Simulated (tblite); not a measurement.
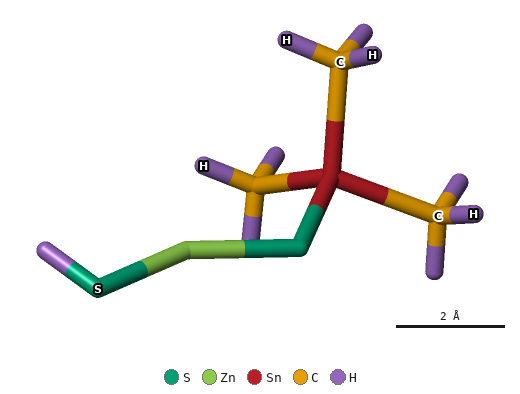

*The structure (stick view, seen at a tilt). Sticks mark near contacts.*

Bond lengths as drawn: C–H 1.08 Å, C–Sn 2.19 to 2.20 Å, H–S 1.32 Å, S–Sn 2.35 Å and S–Zn 2.16 to 2.18 Å.

**Frequency calculation of C3H10S2SnZn**

System: C3H10S2SnZn.
Method: GFN1-xTB harmonic vibrations, gas phase (tblite 0.8.0).

Input file
```
{"job": {"kind": "ir", "xc": "GFN1-xTB", "basis": "xTB"}, "charge": 0, "multiplicity": 1}
S     -4.344158     2.243055     2.518189
Zn    -2.712064     1.155773     1.608260
S     -1.751295    -0.683322     0.953672
Sn     0.295793    -0.484110    -0.189229
C      0.554069    -2.415670    -1.191036
C      0.301232     1.141527    -1.667911
C      1.982532    -0.153691     1.177690
H     -3.853446     3.465323     2.406458
H     -0.215066    -2.557054    -1.941509
H      0.494104    -3.221803    -0.468763
H      1.525022    -2.444802    -1.671931
H      1.236033     1.135856    -2.216504
H     -0.517784     1.016156    -2.366633
H      0.193449     2.096714    -1.165482
H      1.970320    -0.886451     1.976322
H      2.912912    -0.246827     0.628898
H      1.928346     0.839327     1.609509
```

The first line tells a small driver script what to run in tblite; the rest is the geometry in Å.

Run on 1 CPU thread, shared host.

Command:
```bash
OMP_NUM_THREADS=1 python <driver script> task.json out
```

What the program printed
```
mode    cm-1     km/mol
  1       5.8      3.65
  2      24.2      0.59
  3      33.0     22.14
  4      56.4      2.81
  5      60.2      0.07
  6      70.7      0.01
  7      73.6      0.09
  8      97.1      7.37
  9      99.4     12.18
 10     104.3      3.37
 11     119.5      5.83
 12     121.3      2.97
 13     123.8      9.75
 14     283.2     10.02
 15     384.3      6.59
 16     437.4    128.49
 17     461.1    199.99
 18     501.4    124.12
 19     505.5    119.74
 20     535.4     54.61
 21     649.4      0.25
 22     668.7     53.71
 23     671.8     52.62
 24     717.6    123.24
 25     718.4    348.79
 26     719.0    136.12
 27    1241.1      1.44
 28    1241.9      1.59
 29    1252.0      0.01
 30    1445.2      2.41
 31    1446.0      1.78
 32    1447.5      2.27
 33    1448.3      5.03
 34    1448.9      6.77
 35    1450.0      8.18
 36    2612.7    268.46
 37    3065.2     23.78
 38    3066.9     24.25
 39    3069.2     12.96
 40    3113.9     14.33
 41    3116.5     14.25
 42    3119.1      9.42
 43    3119.5     15.61
 44    3120.3      3.08
 45    3120.4     23.20
```

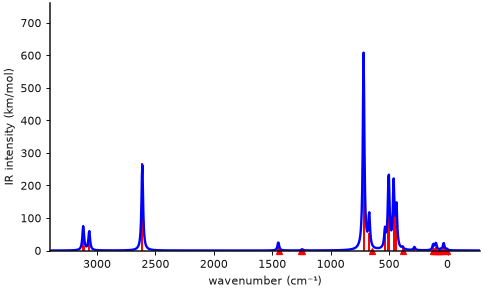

*Harmonic infrared spectrum, unscaled: sticks (degenerate modes added up, dark ones marked on the axis) with a Lorentzian envelope of 16 cm⁻¹ full width, scaled to the tallest stick.*

45 modes from 6 to 3120 cm⁻¹, none imaginary. The strongest line is at 718 cm⁻¹ (608 km/mol).

Summary

```csv
quantity,value
outcome,converged
wall time,1.7 s
peak memory,0.18 GiB
```

Hardware used: one thread of Arm Neoverse N1. The machine was shared with other jobs.
